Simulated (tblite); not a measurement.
## Geometry relaxation of CH5NSi

The run: geometry relaxation of CH5NSi, multiplicity 3, SMILES C[Si]N. Method and program: GFN2-xTB geometry optimisation, gas phase (tblite 0.8.0).

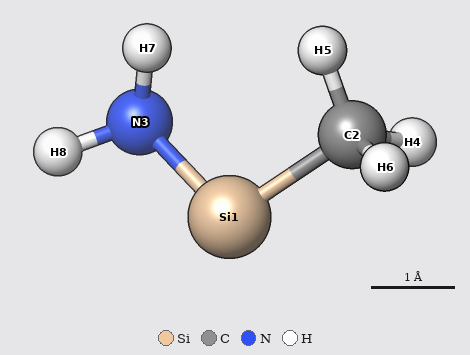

Fig. 1: The starting structure (ball-and-stick view, seen at a tilt; atoms are numbered from 1 in the order of the input). Bond lengths as drawn: C–H 1.09 to 1.13 Å, C–Si 1.84 Å, H–N 1.06 Å and N–Si 1.80 Å.

Input file
```
{"job": {"kind": "relax", "xc": "GFN2-xTB", "basis": "xTB"}, "charge": 0, "multiplicity": 3}
Si     0.168505     0.786044    -0.753869
C     -1.210344    -0.236480    -0.099883
N      1.661727     0.031263    -0.091915
H     -1.388327    -1.061152    -0.850018
H     -0.882283    -0.592365     0.877750
H     -2.077512     0.426959     0.053569
H      1.393940    -0.209554     0.900793
H      2.364437     0.827655    -0.016523
```

The first line tells a small driver script what to run in tblite; the rest is the geometry in Å.

Machine: 1 CPU thread, shared host.

Command:
```bash
OMP_NUM_THREADS=1 python <driver script> task.json out
```

The program's output
```
step      E/eV     max force
  0    -249.97058    2.262
  1    -250.15830    0.963
  2    -250.22196    0.768
  3    -250.26332    0.735
  4    -250.30828    0.625
  5    -250.32302    0.321
  6    -250.33129    0.348
  7    -250.33992    0.370
  8    -250.34719    0.417
  9    -250.35279    0.301
 10    -250.35596    0.148
 11    -250.35776    0.146
 12    -250.36032    0.183
 13    -250.36569    0.315
 14    -250.37566    0.392
 15    -250.38813    0.394
 16    -250.39552    0.324
 17    -250.40561    0.336
 18    -250.41505    0.381
 19    -250.42152    0.286
 20    -250.42708    0.195
 21    -250.43310    0.192
 22    -250.43625    0.519
 23    -250.44388    0.316
 24    -250.44844    0.298
 25    -250.45248    0.515
 26    -250.45824    0.339
 27    -250.46385    0.278
 28    -250.46561    0.806
 29    -250.47788    0.254
 30    -250.48361    0.205
 31    -250.48167    0.729
 32    -250.49310    0.180
 33    -250.49659    0.178
 34    -250.50308    0.309
 35    -250.50690    0.187
 36    -250.50962    0.166
 37    -250.51375    0.131
 38    -250.51597    0.122
 39    -250.51775    0.111
 40    -250.51914    0.086
 41    -250.52014    0.067
 42    -250.52053    0.027
 43    -250.52063    0.035
 44    -250.52067    0.032
 45    -250.52071    0.025
 46    -250.52078    0.029
 47    -250.52086    0.032
 48    -250.52094    0.024
 49    -250.52099    0.015
 50    -250.52102    0.015
 51    -250.52104    0.016
 52    -250.52107    0.017
 53    -250.52113    0.019
 54    -250.52118    0.018
 55    -250.52121    0.015
 56    -250.52123    0.012
 57    -250.52124    0.014
 58    -250.52126    0.016
 59    -250.52128    0.015
 60    -250.52129    0.016
 61    -250.52131    0.017
 62    -250.52135    0.019
 63    -250.52144    0.027
 64    -250.52162    0.038
 65    -250.52189    0.042
 66    -250.52215    0.029
 67    -250.52229    0.012
 68    -250.52230    0.012
 69    -250.52231    0.005
```

Trajectory as extended XYZ (Å, eV, eV/Å), 26 of the 36 frames kept, from step=0 to step=69
```
8
Properties=species:S:1:pos:R:3:forces:R:3 step=0 energy=-249.97058
Si    0.1685    0.7860   -0.7539    1.6900   0.6640  -0.5130
C    -1.2103   -0.2365   -0.0999   -1.3890  -0.6100  -0.2680
N     1.6617    0.0313   -0.0919    0.1930   1.9070   1.2010
H    -1.3883   -1.0612   -0.8500   -0.2960   0.7090   1.2740
H    -0.8823   -0.5924    0.8777   -0.2970  -0.3540  -0.2680
H    -2.0775    0.4270    0.0536    0.0830  -0.8310  -0.2520
H     1.3939   -0.2096    0.9008    0.7530   0.1440  -1.1170
H     2.3644    0.8277   -0.0165   -0.7360  -1.6300  -0.0570
8
Properties=species:S:1:pos:R:3:forces:R:3 step=2 energy=-250.22196
Si    0.2114    0.8021   -0.7682   -0.0360   0.1320  -0.2180
C    -1.2346   -0.2457   -0.1051    0.3490   0.4130   0.0320
N     1.6559    0.0804   -0.0642   -0.3540   0.2410  -0.1780
H    -1.4020   -1.0447   -0.8128   -0.4050  -0.1400   0.2960
H    -0.8944   -0.6045    0.8656   -0.2390  -0.2510  -0.1930
H    -2.0825    0.4023    0.0451   -0.3790  -0.2830  -0.1460
H     1.4184   -0.2068    0.8746    0.3070  -0.1510   0.2820
H     2.3580    0.7894   -0.0152    0.7570   0.0390   0.1240
8
Properties=species:S:1:pos:R:3:forces:R:3 step=6 energy=-250.33129
Si    0.2119    0.8327   -0.8018   -0.0250  -0.0720   0.2130
C    -1.2267   -0.2158   -0.1141   -0.2810  -0.2050  -0.0130
N     1.6450    0.1455   -0.0479    0.1230   0.0910   0.0270
H    -1.4577   -1.0523   -0.7618   -0.0330  -0.0600  -0.1450
H    -0.9250   -0.6351    0.8430    0.0200   0.1500   0.0030
H    -2.1316    0.3599    0.0239   -0.0440   0.0680   0.0020
H     1.4710   -0.2205    0.8832    0.0580   0.0720  -0.0470
H     2.4432    0.7579   -0.0046    0.1820  -0.0440  -0.0410
8
Properties=species:S:1:pos:R:3:forces:R:3 step=8 energy=-250.34719
Si    0.1974    0.8321   -0.7884    0.2940  -0.1190   0.2710
C    -1.2475   -0.2256   -0.1186   -0.1090  -0.0930   0.0030
N     1.6608    0.1619   -0.0430   -0.0930   0.1150  -0.0080
H    -1.4725   -1.0632   -0.7699   -0.0280  -0.0010  -0.0470
H    -0.9283   -0.6266    0.8413   -0.0850   0.0660  -0.0320
H    -2.1475    0.3603    0.0203   -0.0160  -0.0170  -0.0100
H     1.4856   -0.2175    0.8849    0.1190   0.1370  -0.1240
H     2.4820    0.7509   -0.0069   -0.0820  -0.0880  -0.0530
8
Properties=species:S:1:pos:R:3:forces:R:3 step=12 energy=-250.36032
Si    0.2053    0.8249   -0.7504   -0.1550   0.0930  -0.0300
C    -1.2666   -0.2341   -0.1257    0.0310   0.0270   0.0070
N     1.6714    0.1819   -0.0383    0.0910  -0.1530   0.0060
H    -1.4913   -1.0714   -0.7787    0.0280   0.0300  -0.0140
H    -0.9513   -0.6201    0.8386   -0.1060  -0.0740   0.0390
H    -2.1652    0.3544    0.0121    0.0040   0.0070  -0.0550
H     1.5186   -0.2016    0.8838    0.0710  -0.0160   0.1600
H     2.5092    0.7383   -0.0214    0.0360   0.0860  -0.1120
8
Properties=species:S:1:pos:R:3:forces:R:3 step=14 energy=-250.37566
Si    0.2113    0.8261   -0.6868   -0.2830   0.2000  -0.1830
C    -1.2766   -0.2359   -0.1349   -0.1620  -0.0990   0.1610
N     1.6928    0.1740   -0.0329    0.1380  -0.1900   0.0450
H    -1.5072   -1.0692   -0.7919    0.1550   0.0200  -0.0680
H    -1.0184   -0.6300    0.8425    0.0170  -0.1300   0.0550
H    -2.1817    0.3428   -0.0120   -0.0350   0.1690  -0.1060
H     1.5858   -0.1725    0.9093    0.0690  -0.0510   0.2080
H     2.5242    0.7370   -0.0733    0.1010   0.0810  -0.1120
8
Properties=species:S:1:pos:R:3:forces:R:3 step=16 energy=-250.39552
Si    0.2096    0.8323   -0.5816   -0.0740   0.0120  -0.1080
C    -1.3036   -0.2471   -0.1390   -0.2350  -0.0810   0.2080
N     1.7351    0.1475   -0.0221   -0.0590   0.1160   0.1240
H    -1.5193   -1.0645   -0.8240    0.2710   0.0420  -0.0120
H    -1.1282   -0.6512    0.8532    0.1020  -0.2000   0.0140
H    -2.2085    0.3384   -0.0574   -0.0630   0.2520  -0.1430
H     1.7009   -0.1216    0.9586    0.1440   0.0300  -0.0770
H     2.5441    0.7387   -0.1678   -0.0840  -0.1700  -0.0050
8
Properties=species:S:1:pos:R:3:forces:R:3 step=20 energy=-250.42708
Si    0.1944    0.8321   -0.5061   -0.0190  -0.1080   0.1620
C    -1.3479   -0.2539   -0.1171    0.1440   0.0390  -0.0390
N     1.7451    0.1491    0.0029   -0.0350   0.1330   0.0960
H    -1.4825   -1.0492   -0.8463    0.0530   0.0310   0.0150
H    -1.2145   -0.7085    0.8647   -0.0800   0.1060  -0.1090
H    -2.2391    0.3676   -0.1196    0.0880  -0.1010   0.0650
H     1.8256   -0.0746    0.9940   -0.0500   0.0620  -0.1550
H     2.5489    0.7097   -0.2526   -0.1010  -0.1630  -0.0350
8
Properties=species:S:1:pos:R:3:forces:R:3 step=22 energy=-250.43625
Si    0.1882    0.8187   -0.3942   -0.1060   0.1820   0.0720
C    -1.3713   -0.2575   -0.1162    0.0000  -0.1290   0.0840
N     1.7585    0.1580    0.0275    0.4460   0.0920   0.2500
H    -1.4626   -1.0355   -0.8711    0.0360   0.0070   0.0350
H    -1.3203   -0.7382    0.8663   -0.0420   0.1630  -0.2270
H    -2.2592    0.3699   -0.1671    0.1420  -0.1070   0.0660
H     1.9430   -0.0183    1.0205   -0.1330   0.0910  -0.3640
H     2.5538    0.6753   -0.3458   -0.3420  -0.2990   0.0840
8
Properties=species:S:1:pos:R:3:forces:R:3 step=26 energy=-250.45824
Si    0.1759    0.8284   -0.2442    0.0790   0.1140   0.1070
C    -1.3872   -0.2718   -0.1136    0.0600   0.1180  -0.0870
N     1.7794    0.1688    0.0640   -0.3340  -0.0170  -0.0570
H    -1.4185   -1.0185   -0.8987    0.0350  -0.0990  -0.0060
H    -1.4448   -0.7595    0.8507    0.0920  -0.1140   0.1000
H    -2.2577    0.3642   -0.2125   -0.0530   0.0400  -0.0520
H     2.0600    0.0569    1.0303    0.0310   0.0310   0.0110
H     2.5231    0.6039   -0.4561    0.0900  -0.0720  -0.0160
8
Properties=species:S:1:pos:R:3:forces:R:3 step=28 energy=-250.46561
Si    0.1578    0.8642   -0.0638   -0.0490  -0.0870   0.1760
C    -1.3976   -0.2771   -0.1053    0.0370   0.0390  -0.0100
N     1.7676    0.1953    0.1098    0.4930   0.1820  -0.2280
H    -1.3344   -0.9979   -0.9202    0.0210   0.0460   0.1240
H    -1.5825   -0.8101    0.8302    0.2510   0.0760  -0.1360
H    -2.2538    0.3659   -0.2781   -0.0360  -0.0220  -0.0740
H     2.2037    0.1505    1.0338   -0.2130   0.0560  -0.4110
H     2.4694    0.4815   -0.5864   -0.5040  -0.2900   0.5590
8
Properties=species:S:1:pos:R:3:forces:R:3 step=30 energy=-250.48361
Si    0.1575    0.8744   -0.1046   -0.1430   0.0480   0.1390
C    -1.3846   -0.2713   -0.1072    0.0440   0.0380  -0.0370
N     1.7500    0.1941    0.0982    0.0270  -0.0590  -0.0940
H    -1.3348   -1.0043   -0.9083    0.0130   0.0360  -0.0030
H    -1.5315   -0.8019    0.8307    0.1740   0.0520   0.0240
H    -2.2465    0.3667   -0.2618   -0.0810  -0.0530  -0.0750
H     2.1539    0.1287    1.0211   -0.0400   0.0040   0.1180
H     2.4662    0.4859   -0.5481    0.0060  -0.0670  -0.0710
8
Properties=species:S:1:pos:R:3:forces:R:3 step=34 energy=-250.50308
Si    0.1214    0.9437    0.0656    0.1180  -0.0920  -0.0530
C    -1.3570   -0.2623   -0.1053   -0.0780   0.0170   0.0290
N     1.6975    0.1977    0.1187    0.2290   0.0400   0.0520
H    -1.2124   -0.9771   -0.9153    0.0290   0.1740   0.0530
H    -1.5525   -0.8237    0.8077    0.1070   0.0830  -0.0330
H    -2.2228    0.3568   -0.3142   -0.1090  -0.1640  -0.0640
H     2.1954    0.2030    1.0028   -0.0550  -0.0360  -0.1770
H     2.3604    0.3342   -0.6400   -0.2410  -0.0220   0.1920
8
Properties=species:S:1:pos:R:3:forces:R:3 step=36 energy=-250.50962
Si    0.1240    0.9415    0.0431    0.0720   0.0620  -0.0500
C    -1.3544   -0.2567   -0.1054   -0.0790   0.0180   0.0040
N     1.6937    0.1918    0.1151   -0.0040  -0.0210   0.0560
H    -1.2166   -0.9721   -0.9104    0.0530   0.0650  -0.0570
H    -1.5216   -0.8150    0.8110    0.0260   0.0380   0.0530
H    -2.2291    0.3488   -0.3110   -0.1160  -0.1180  -0.0130
H     2.1728    0.1889    1.0026    0.0720  -0.0430   0.0510
H     2.3613    0.3453   -0.6252   -0.0230  -0.0010  -0.0440
8
Properties=species:S:1:pos:R:3:forces:R:3 step=40 energy=-250.51914
Si    0.1222    0.9790    0.0650   -0.0750  -0.0200  -0.0300
C    -1.3515   -0.2382   -0.1031    0.0510  -0.0240  -0.0350
N     1.6735    0.1873    0.1307    0.0180   0.0190  -0.0050
H    -1.1632   -0.9383   -0.9114    0.0490  -0.0060  -0.0230
H    -1.4915   -0.8086    0.8119   -0.0310   0.0600  -0.0170
H    -2.2599    0.3063   -0.3325    0.0020   0.0050   0.0860
H     2.1849    0.1894    1.0017    0.0150  -0.0180  -0.0250
H     2.3157    0.2955   -0.6424   -0.0290  -0.0170   0.0500
8
Properties=species:S:1:pos:R:3:forces:R:3 step=42 energy=-250.52053
Si    0.1180    0.9866    0.0625   -0.0240  -0.0120  -0.0060
C    -1.3472   -0.2376   -0.1057    0.0070  -0.0150  -0.0060
N     1.6665    0.1896    0.1333   -0.0010   0.0070   0.0150
H    -1.1493   -0.9360   -0.9142   -0.0020   0.0100   0.0090
H    -1.4892   -0.8035    0.8114    0.0140   0.0130  -0.0140
H    -2.2617    0.3010   -0.3259    0.0190   0.0050   0.0130
H     2.1860    0.1869    0.9990   -0.0150  -0.0040   0.0170
H     2.3071    0.2854   -0.6405    0.0020  -0.0050  -0.0270
8
Properties=species:S:1:pos:R:3:forces:R:3 step=44 energy=-250.52067
Si    0.1160    0.9881    0.0629    0.0060   0.0130  -0.0060
C    -1.3448   -0.2375   -0.1061   -0.0050  -0.0030  -0.0010
N     1.6631    0.1889    0.1333   -0.0120   0.0060   0.0140
H    -1.1448   -0.9348   -0.9140   -0.0080  -0.0020  -0.0080
H    -1.4850   -0.8024    0.8108    0.0080  -0.0070   0.0050
H    -2.2593    0.3010   -0.3245    0.0030   0.0010   0.0020
H     2.1824    0.1866    0.9988   -0.0040  -0.0040   0.0220
H     2.3027    0.2823   -0.6413    0.0120  -0.0030  -0.0290
8
Properties=species:S:1:pos:R:3:forces:R:3 step=48 energy=-250.52094
Si    0.1159    0.9942    0.0467   -0.0010  -0.0020   0.0040
C    -1.3431   -0.2371   -0.1072    0.0210   0.0080   0.0050
N     1.6607    0.1941    0.1337   -0.0060  -0.0040  -0.0130
H    -1.1499   -0.9363   -0.9145   -0.0010  -0.0060  -0.0240
H    -1.4694   -0.8007    0.8124   -0.0060   0.0000   0.0110
H    -2.2603    0.2990   -0.3180   -0.0120  -0.0010   0.0090
H     2.1709    0.1784    1.0048   -0.0040   0.0110  -0.0010
H     2.3054    0.2807   -0.6381    0.0100  -0.0060   0.0100
8
Properties=species:S:1:pos:R:3:forces:R:3 step=50 energy=-250.52102
Si    0.1164    0.9943    0.0402   -0.0010   0.0000  -0.0020
C    -1.3426   -0.2375   -0.1082   -0.0010  -0.0010   0.0030
N     1.6614    0.1964    0.1327   -0.0080  -0.0130  -0.0040
H    -1.1555   -0.9386   -0.9162    0.0010   0.0110  -0.0030
H    -1.4653   -0.7990    0.8136   -0.0010  -0.0030   0.0000
H    -2.2613    0.2987   -0.3139    0.0000  -0.0040   0.0050
H     2.1665    0.1756    1.0067   -0.0030   0.0130   0.0010
H     2.3106    0.2826   -0.6350    0.0130  -0.0030   0.0000
8
Properties=species:S:1:pos:R:3:forces:R:3 step=54 energy=-250.52118
Si    0.1171    0.9953    0.0269    0.0040   0.0040  -0.0080
C    -1.3415   -0.2374   -0.1081   -0.0140   0.0000  -0.0050
N     1.6598    0.1930    0.1294    0.0050  -0.0040   0.0120
H    -1.1620   -0.9367   -0.9198    0.0030   0.0010   0.0130
H    -1.4547   -0.7980    0.8157    0.0030  -0.0090  -0.0150
H    -2.2632    0.2968   -0.3052    0.0000   0.0050   0.0080
H     2.1546    0.1755    1.0095    0.0000   0.0050   0.0030
H     2.3199    0.2838   -0.6285   -0.0010  -0.0020  -0.0070
8
Properties=species:S:1:pos:R:3:forces:R:3 step=56 energy=-250.52123
Si    0.1173    0.9972    0.0208    0.0050  -0.0070   0.0000
C    -1.3411   -0.2370   -0.1079    0.0010   0.0060  -0.0030
N     1.6585    0.1922    0.1291    0.0100   0.0030   0.0000
H    -1.1627   -0.9357   -0.9199   -0.0010  -0.0060   0.0000
H    -1.4501   -0.7989    0.8155    0.0030  -0.0020  -0.0090
H    -2.2637    0.2965   -0.3019   -0.0080   0.0040   0.0070
H     2.1505    0.1753    1.0110    0.0000   0.0060   0.0000
H     2.3215    0.2827   -0.6267   -0.0100  -0.0040   0.0050
8
Properties=species:S:1:pos:R:3:forces:R:3 step=58 energy=-250.52126
Si    0.1177    0.9974    0.0188    0.0010  -0.0110   0.0020
C    -1.3414   -0.2367   -0.1083    0.0060   0.0020  -0.0010
N     1.6588    0.1923    0.1294    0.0070   0.0040  -0.0040
H    -1.1632   -0.9359   -0.9198   -0.0060   0.0010  -0.0070
H    -1.4491   -0.7998    0.8144    0.0040   0.0020   0.0000
H    -2.2644    0.2969   -0.3001   -0.0030   0.0010   0.0020
H     2.1497    0.1762    1.0119    0.0020   0.0070  -0.0030
H     2.3221    0.2820   -0.6264   -0.0100  -0.0050   0.0110
8
Properties=species:S:1:pos:R:3:forces:R:3 step=62 energy=-250.52135
Si    0.1189    0.9945    0.0135   -0.0020   0.0090  -0.0100
C    -1.3423   -0.2364   -0.1102   -0.0070  -0.0110   0.0030
N     1.6606    0.1917    0.1300   -0.0010   0.0010   0.0160
H    -1.1697   -0.9348   -0.9242   -0.0130   0.0120   0.0000
H    -1.4436   -0.8011    0.8122    0.0030  -0.0060   0.0010
H    -2.2677    0.2972   -0.2927    0.0170  -0.0020  -0.0060
H     2.1474    0.1826    1.0148    0.0090   0.0010  -0.0070
H     2.3265    0.2786   -0.6234   -0.0060  -0.0030   0.0020
8
Properties=species:S:1:pos:R:3:forces:R:3 step=64 energy=-250.52162
Si    0.1199    0.9912    0.0021    0.0030   0.0310  -0.0200
C    -1.3429   -0.2371   -0.1141   -0.0210  -0.0180   0.0060
N     1.6618    0.1920    0.1365   -0.0040  -0.0030   0.0370
H    -1.1846   -0.9270   -0.9385   -0.0140   0.0100   0.0160
H    -1.4283   -0.8093    0.8055   -0.0010  -0.0150  -0.0120
H    -2.2717    0.2980   -0.2758    0.0300  -0.0020  -0.0060
H     2.1472    0.2055    1.0222    0.0110  -0.0040  -0.0150
H     2.3286    0.2590   -0.6180   -0.0050   0.0010  -0.0050
8
Properties=species:S:1:pos:R:3:forces:R:3 step=68 energy=-250.52230
Si    0.1214    0.9930   -0.0236    0.0010   0.0000   0.0030
C    -1.3414   -0.2389   -0.1216    0.0010   0.0040   0.0010
N     1.6589    0.1949    0.1593    0.0040  -0.0020  -0.0030
H    -1.2141   -0.9059   -0.9693   -0.0040  -0.0050   0.0010
H    -1.3939   -0.8368    0.7839    0.0020   0.0050  -0.0070
H    -2.2733    0.3013   -0.2387    0.0020  -0.0040   0.0020
H     2.1550    0.2646    1.0359   -0.0010   0.0010  -0.0070
H     2.3175    0.2003   -0.6061   -0.0060   0.0020   0.0100
8
Properties=species:S:1:pos:R:3:forces:R:3 step=69 energy=-250.52231
Si    0.1215    0.9932   -0.0232   -0.0020  -0.0010   0.0020
C    -1.3412   -0.2388   -0.1216    0.0030   0.0040  -0.0010
N     1.6588    0.1947    0.1590   -0.0020  -0.0030   0.0010
H    -1.2138   -0.9065   -0.9686   -0.0020  -0.0030  -0.0020
H    -1.3943   -0.8363    0.7840    0.0020   0.0030  -0.0010
H    -2.2730    0.3012   -0.2392   -0.0020  -0.0010   0.0000
H     2.1547    0.2636    1.0355    0.0020   0.0010   0.0000
H     2.3175    0.2012   -0.6060    0.0010   0.0010   0.0000
```

Summary

| quantity | value |
| --- | --- |
| outcome | converged |
| total energy | −250.5223 eV |
| peak memory | 0.18 GiB |

Cost: the GFN2-xTB geometry optimisation behind this (8 atoms in its input) needed 0.37 s of wall time on one thread of Arm Neoverse V2. The machine was shared with other jobs.
